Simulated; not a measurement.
# MoS2/WS2 (heterobilayer): band gap by G0W0 on PBEsol

Wanted: the fundamental gap of MoS2/WS2 (heterobilayer) with a many-body correction, and what it costs.

Method: PBEsol, then G0W0 on it, plane waves, PAW.

## 1. The starting structure

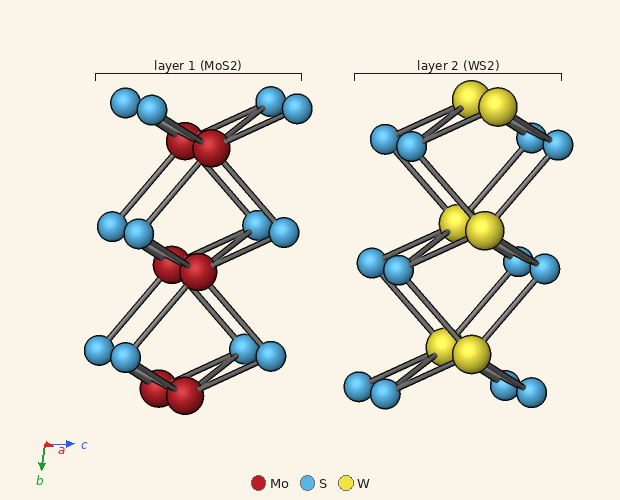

The cell as given, from the side, with the c axis across the page (molybdenum red, sulfur blue, tungsten yellow). 2×3×1 cells are drawn.

The cell holds 6 atoms: 1 Mo, 4 S and 1 W. Its edges and angles: a = 3.116 Å, b = 3.116 Å, c = 41.200 Å, α = 90.0°, β = 90.0°, γ = 120.0°. Regions: layer 1 (MoS2), 3 atoms (1 Mo and 2 S); layer 2 (WS2), 3 atoms (1 W and 2 S). Vacuum lies along c.

The structure was relaxed with PBEsol-D3(BJ). The runs that relaxed it are not among those shown. Spin-orbit coupling is left out unless a step names it. The default PAW set here is soft_2. Its files were made with PBE. The Coulomb interaction is cut off across the vacuum.

## 2. Bands along the symmetry lines

The cheap functional maps the bands first; the places of the edges decide which points the dearer methods must see.

This step: DFT, PBEsol, plane waves, PAW.

File input.yaml:

```yaml
crystal:
  lattice:
    - [3.1162077438, 0.0, 0.0]
    - [-1.5581038719, 2.6987150696, 0.0]
    - [0.0, 0.0, 41.2]
  atoms:
    - { symbol: Mo, position: [0.3333333333, 0.6666666667, 0.428487749] }
    - { symbol: S, position: [0.6666666667, 0.3333333333, 0.4664047126] }
    - { symbol: S, position: [0.6666666667, 0.3333333333, 0.3905527484] }
    - { symbol: W, position: [0.6666666667, 0.3333333333, 0.5712390979] }
    - { symbol: S, position: [0.3333333333, 0.6666666667, 0.6094472516] }
    - { symbol: S, position: [0.3333333333, 0.6666666667, 0.5330444421] }
  periodic: [true, true, false]
kpoints:
  mp_grid: { grid: [9, 9, 1] }
  band_path:
    path:
      - [0, 0, 0]
      - [0.5, 0, 0]
      - [0.3333333333333, 0.3333333333333, 0]
      - [0, 0, 0]
    npoints: 10
hamiltonian:
  xc: pbesol
scf:
  occupations: { method: fermi_dirac, width: 0.02 }
  n_extra_bands: 6
output:
  eigenvalues: true
  write_density: true
  write_potential: true
  elf: true
  volumetric_format: npy
```

On the command line:

```console
dft run input.yaml --threads 3 --pin off --max-ram 92160MiB --backend cuda --events-out ev --progress --plain --runs-dir out --devices 1 --max-vram 13GiB  # rebuilt from the run's record
```

Numbers of over 12 decimals in the logs are rounded to 6 here.

The log of the run:

```text
scf.n_extra_bands = 6 over 26 filled bands (N_el = 52.0): the run solves 32 bands
GPUs: using 1 of 1 available (devices: 1).
Engine: dft, x86_64-unknown-linux-gnu
Pseudopotentials: kind: paw
Pseudopotential: Mo, paw, valence charge 14, recommended cutoff 420 eV (normal), Mo.paw
Pseudopotential: S, paw, valence charge 6, recommended cutoff 420 eV (normal), S.paw
Pseudopotential: W, paw, valence charge 14, recommended cutoff 420 eV (normal), W.paw
Functional definition: PBEsol
  exchange = pbesol_x
  correlation = pbesol_c
device memory: the entry about to start is reckoned to put 3.0 GiB on a device that reports 42.1 GiB free (of which the cap on the GPU budget leaves the run 13.0 GiB)
GPU FFT provider: cuFFT
GPU libraries: cuBLAS 13.8.2, cuFFT 12.4.0, cuSOLVER 12.3.4
Crystal: 6 atoms, lattice volume = 346.482 Å³
Basis set: ecut = 420 eV, 6725 PW (Γ)
Bands: 32, of which v1, the nominal top of the filled ones, is band 26 counted from 1 (25 counted from 0)
Symmetry: 6 space group operations
Space group: P3m1 (ITA 156), of the structure as read, at distance tolerance 7.0e-5 Å
k-points: 12 of 81 (time reversal used)
Non-local potential: Mo, projectors of the file, l = 0: 3, l = 1: 2, l = 2: 2, l = 3: 1
Non-local potential: S, projectors of the file, l = 0: 2, l = 1: 2, l = 2: 2
Non-local potential: W, projectors of the file, l = 0: 3, l = 1: 2, l = 2: 2, l = 3: 1
PAW form: soft (Blöchl's): semilocal exchange-correlation on the pseudo side does not see the compensation charge
PAW frozen core: Mo, regenerated for the run's functional, and the local potential with it (the file was generated under x = pbe(κ = 0.804, μ = 0.219515), c = pbe(β = 0.066725))
PAW frozen core: S, regenerated for the run's functional, and the local potential with it (the file was generated under x = pbe(κ = 0.804, μ = 0.219515), c = pbe(β = 0.066725))
PAW frozen core: W, regenerated for the run's functional, and the local potential with it (the file was generated under x = pbe(κ = 0.804, μ = 0.219515), c = pbe(β = 0.066725))
PAW one-centre angular grid: Mo, 590 points (default); XC on 64 Gauss nodes
PAW one-centre angular grid: S, 110 points (default); XC on 64 Gauss nodes
PAW one-centre angular grid: W, 590 points (default); XC on 64 Gauss nodes
Initial density: superposition of atomic densities (neutral atoms: chi_scale 0, normalization atom), corrected by the library's trained network
Initial wavefunctions: pseudopotential atomic-orbital guess
GPU buffer pool allocated for 165888 grid points (all kernels)
GPU transforms: local potential and band sums: pruned to the plane-wave sphere, on 24×24×288
Functional: x = pbesol(κ = 0.804, μ = 0.123457), c = pbesol(β = 0.046)
SCF iter   1: F=—  HF=-18699.179185 eV  |F-HF|=—  |Δ(HF+E_count)|=         —  Δρ=4.48e-3  dr2=1.42e-1  ethr=1.77e-3  ⟨swp⟩=16.7  Hψ=3226  notcnv=0
preconditioner: auto → Resta (q_TF=auto, 1.989 Å⁻¹)  ε∞=3.1  [insulator: Δε(μ)=1.159 eV  Ē_g=8.224 eV  σ=0.020 eV  W_gap=1.00  n_scr=26 (ndim 8)  ℏωp=12.0 eV  f_vac=0.692  D(μ)=0.00/eV (n_scr^D=0)  ε∞_Penn≈3.1  vacuum switching on, ρ_ref=4.9e-3 e/Å³]
SCF iter   2: F=—  HF=-18699.178178 eV  |F-HF|=—  |Δ(HF+E_count)|=   1.01e-3  Δρ=2.67e-3  dr2=8.09e-2  ethr=2.72e-4  ⟨swp⟩=4.8  Hψ=1033  notcnv=0  defer=24
SCF iter   3: F=—  HF=-18699.170114 eV  |F-HF|=—  |Δ(HF+E_count)|=   8.06e-3  Δρ=1.44e-3  dr2=4.42e-3  ethr=1.56e-4  ⟨swp⟩=3.8  Hψ=639  notcnv=0  defer=24
SCF iter   4: F=—  HF=-18699.172637 eV  |F-HF|=—  |Δ(HF+E_count)|=   2.52e-3  Δρ=7.28e-4  dr2=3.14e-3  ethr=8.49e-6  ⟨swp⟩=3.8  Hψ=911  notcnv=0  defer=24
SCF iter   5: F=—  HF=-18699.172854 eV  |F-HF|=—  |Δ(HF+E_count)|=   2.17e-4  Δρ=1.92e-4  dr2=3.40e-4  ethr=6.04e-6  ⟨swp⟩=2.5  Hψ=690  notcnv=0  defer=24
SCF iter   6: F=—  HF=-18699.172907 eV  |F-HF|=—  |Δ(HF+E_count)|=   5.26e-5  Δρ=9.36e-5  dr2=1.27e-4  ethr=6.53e-7  ⟨swp⟩=3.0  Hψ=709  notcnv=0  defer=24
SCF iter   7: F=—  HF=-18699.172878 eV  |F-HF|=—  |Δ(HF+E_count)|=   2.90e-5  Δρ=4.47e-5  dr2=2.36e-5  ethr=2.45e-7  ⟨swp⟩=2.8  Hψ=642  notcnv=0  defer=24
SCF iter   8: F=—  HF=-18699.173140 eV  |F-HF|=—  |Δ(HF+E_count)|=   2.63e-4  Δρ=2.28e-5  dr2=3.87e-6  ethr=4.55e-8  ⟨swp⟩=2.8  Hψ=679  notcnv=0  defer=24
SCF iter   9: F=—  HF=-18699.173140 eV  |F-HF|=—  |Δ(HF+E_count)|=   3.55e-8  Δρ=1.10e-5  dr2=7.96e-7  ethr=7.45e-9  ⟨swp⟩=3.4  Hψ=762  notcnv=0  defer=24
SCF iter  10: F=-18699.173140 eV  HF=-18699.173140 eV  |F-HF|=1.86e-8  |Δ(HF+E_count)|=   1.73e-7  Δρ=3.81e-6  dr2=8.95e-8  ethr=1.92e-10  ⟨swp⟩=12.1  Hψ=1991  notcnv=0
SCF 1 converged in 10 iterations: F = -18699.173140 eV  dr2 = 8.95e-8
  greatest PAW one-centre occupation: 1.000 electrons in one spin orbital (limit 2), on the W atom at site 3 (counted from 0), in its partial waves of l = 0
device memory: the entry about to start is reckoned to put 3.9 GiB on a device that reports 42.0 GiB free (of which the cap on the GPU budget leaves the run 13.0 GiB)
NSCF: frozen V_eff on 31 k-points
WARN: The output density's exchange-correlation potential varies sharply where the density is thin. Do not read a vacuum level from v_tot or v_xc, or from such a field of the output density. On a cell that repeats whose density bears no net charge and no dipole along the vacuum's axis use v_es (v_loc + v_h of the components); under efield.dipole_correction with no amplitude use v_es + v_field, which holds any externa [...]
SCF converged after 10 iterations
Free energy (F): -18699.173140 eV
Harris-Foulkes:  -18699.173140 eV  (|F-HF|=1.86e-8)
Internal energy: -18699.173140 eV  (E = F + TS)
E sigma→0 (E₀):  -18699.173140 eV
Fermi energy:    -4.681164 eV
--- Per-component energies (eV) ---
  E_band       = -1200.540181
  E_kinetic    = 1326.842516
  E_local      = -196623.597868  (includes V_loc(G=0)·N_el)
  E_nonlocal   = 261.962543
  E_hartree    = 97474.066022
  E_xc         = -835.854768
  E_vxc        = -821.483596  (∫ρ·V_xc dr)
  E_paw        = -13916.623576  (= ΣΔE_a)
  E_vpaw       = -292.360593  (= ΣTr[D̂ρ^β])
  E_aug_tail   = -0.000034  (compensation charges beyond the density's cutoff)
  E_ewald      = 93613.353135
  E_core_change = 0.678889  (= ΣΔE_core)
  E_smearing   = -0.000000  (= −TS)
  E_closure    = 0.000000  (closes the sum)
  Σ components = -18699.173140   (vs F -18699.173140, Δ=0.00e0)
--- Band table (eV; the first three rows and the last of 12) ---
  k-point 0: bands = [... 22 lower, -7.2443, -7.2443, -6.2371, -5.2408, -2.9901, -2.9901, -2.7691, -2.7691, ... 2 higher]
  k-point 1: bands = [... 22 lower, -7.2089, -6.8013, -6.2593, -5.5930, -3.1965, -3.1491, -2.9896, -2.9443, ... 2 higher]
  k-point 2: bands = [... 22 lower, -7.4696, -7.0095, -6.6028, -6.4983, -3.7652, -3.3781, -3.2908, -3.0062, ... 2 higher]
  k-point 11: bands = [... 22 lower, -8.0960, -8.0924, -5.9686, -5.7265, -4.0228, -3.6676, -3.2119, -2.2905, ... 2 higher]
```

It took 13 s on 1 × NVIDIA H100 80GB HBM3 (shared by 6 runs) with 3 threads of AMD EPYC 7R13 (Zen 3), shared host; peak memory 1 GiB; 8.1 s of CPU time.

In the SCF lines HF is the Harris–Foulkes energy and dr2 the Hartree energy of the density residual, in eV; the loop may stop once dr2 is under the threshold and the program's other checks hold. Hψ counts applications of the Hamiltonian.

Numbers from this step:

- filled bands: 26
- gap: 1.079 eV
- valence top at: Γ
- conduction bottom at: k = (0.167, 0.167, 0.000)
- least direct gap: 1.704 eV
- cell height: 41.2 Å
- thickness between outer atoms: 9.018 Å
- ionisation potential (top face): 5.215 eV
- electron affinity (top face): 4.135 eV

The gap is indirect, with the least direct gap 0.62 eV higher.

The electronic bands at the labelled points (eV, zero at the top of the highest nominally filled band):

```
point  band 23  band 24  band 25  band 26  band 27  band 28  band 29  band 30
    Γ    -2.00    -2.00    -1.00     0.00     2.25     2.25     2.47     2.47
    M    -1.68    -1.52    -1.47    -1.36     1.81     2.29     2.64     3.02
    K    -2.86    -2.85    -0.73    -0.49     1.22     1.57     2.03     2.95
    Γ    -2.00    -2.00    -1.00     0.00     2.25     2.25     2.47     2.47
```

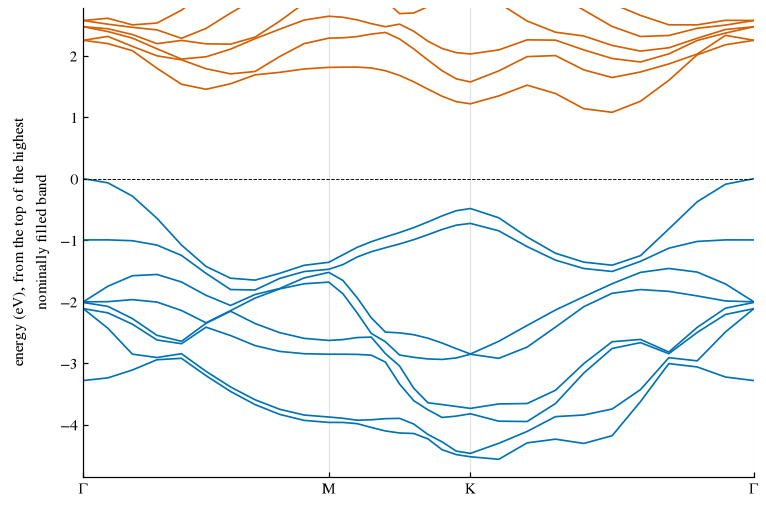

Electronic bands along the path; lines of filled and empty bands in two colours.

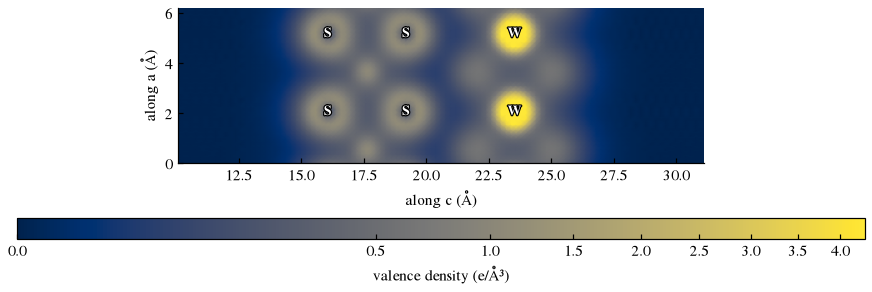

Valence density in the ca plane at fractional y = 0.333, with atoms of S and W within 0.2 Å of it. It is the smooth field of the valence electrons, not physical close to the nuclei. The colour scale is stretched toward low values. The far vacuum is left out of the map.

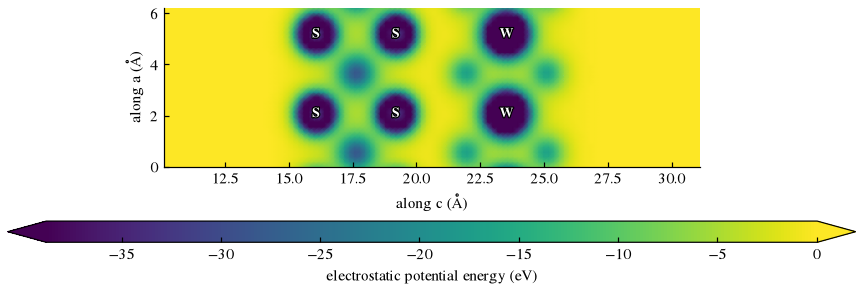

Electrostatic potential energy in the ca plane at fractional y = 0.333, with atoms of S and W within 0.2 Å of it. With pseudopotentials it is smooth inside the atoms' cores, unlike the true potential. The far vacuum is left out of the map.

[end of part 1 of 2]

[Paths, hosts, dates, memory and timing lines, banners, echoed tables and standing remarks are left out of the program output.]

[Logs are printed without paths, hosts, clocks, repeated set-up lines and the standing remarks that a program may print on its own settings, such as how far it seeks lower states.]

[Runs of the session that timed out or met a known fault of the program may be left out.]

[Cells called generated may have been cut or substituted from an entry of the Crystallography Open Database or the Materials Project.]

[Hosts, paths, dates, database ids (printed as entryN), source tags and the programs' standing remarks are cut or masked in the printed files.]
